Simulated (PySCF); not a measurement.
C2H6BF (SMILES CB(C)F)

Input file:

```
{"job": {"kind": "sp", "xc": "wB97X", "basis": "ma-def2-TZVP", "d3": "d3bj", "grid": 2}, "charge": 0, "multiplicity": 1}
C     -1.365817     0.324995    -0.020812
B     -0.027498    -0.381787     0.377308
C      1.383987    -0.075068    -0.225789
F     -0.091775    -1.337578     1.320098
H     -1.764883    -0.197208    -0.910812
H     -1.220751     1.373723    -0.320704
H     -2.135236     0.263779     0.762594
H      1.879576     0.651094     0.445628
H      2.030312    -0.965309    -0.256625
H      1.343642     0.390646    -1.221023
```

Launched as:

```sh
OMP_NUM_THREADS=1 python redox_run.py task.json out
```

Geometry: PBE0-D3(BJ)/ma-def2-SVP.

All numbers below come from DFT single point, gas phase, functional wB97X in PySCF 2.14.0, density-fitted response routines.

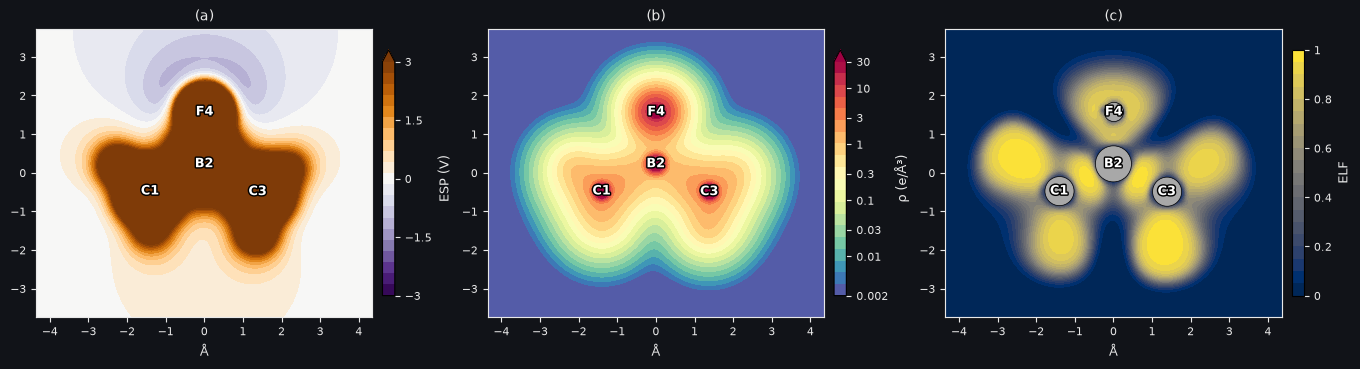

Figure 1. (a) electrostatic potential; (b) electron density; (c) ELF on the plane of atoms C1, B2 and C3. Grey discs cover the atomic cores in the ELF map.

**Read the bonding off the picture.**

Atoms in the plane: C, B and F.
B–F (1.34 Å): ρ is about 2.1 e/Å³ halfway; the ELF peaks at about 0.85 between the atoms (a shared but strongly polarised pair).
C–B (1.56 Å): ρ is about 1.5 e/Å³ halfway; the ELF peaks at about 1 between the atoms, as expected for a shared electron pair.
The ELF also peaks beside F4, away from the bonds: lone-pair regions.
In this plane, outside the dense part of the molecule, the potential is most negative (−1.1 V) near F4.

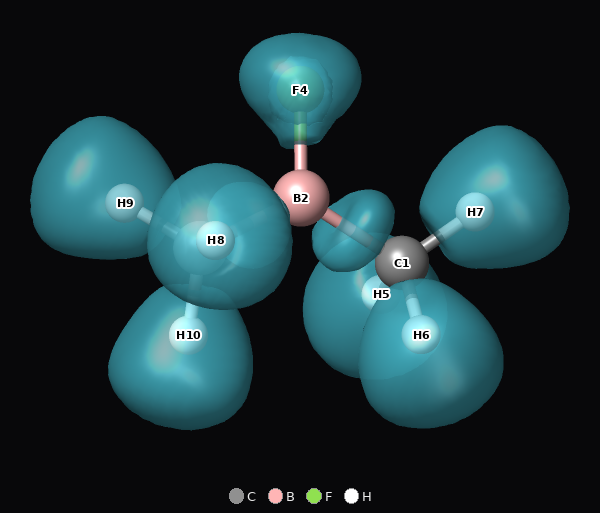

Figure 2. Isosurface of the ELF at 0.8 (cyan), seen at a tilt. Core shells and regions of very low density are left out.

**What do the ELF domains correspond to?**

The ELF exceeds this value in two regions between bonded B–C atoms (shared pairs), six regions around hydrogen nuclei and one region on F in which the atom's valence shell and bonds are merged.

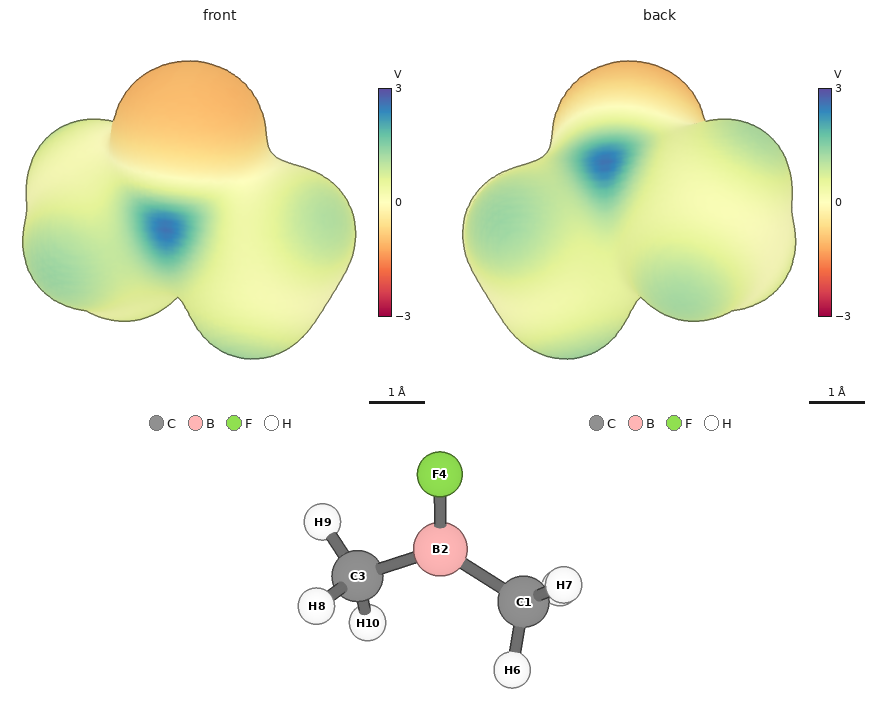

Figure 3. The molecular electrostatic potential painted on the density surface at 0.004 e/bohr³, seen from the front and from behind; red is negative and blue positive. The bare structure is drawn below in the same view.

**Which sites attract a positive test charge, and which a negative one?**

A positive charge is drawn to the negative regions and a negative charge to the positive ones. The most negative region (about −1.1 V) lies over F4, the most positive (about +2.5 V) over B2.

**What dipole moment does the calculation give?**

Its dipole moment is 1.41 D.

Timing: the PySCF run behind this (10 atoms in its input) took 5.6 s of wall time on one thread of Intel Xeon 6975P-C, with a peak memory of 0.61 GiB. The host was shared with other jobs, which can slow a run.
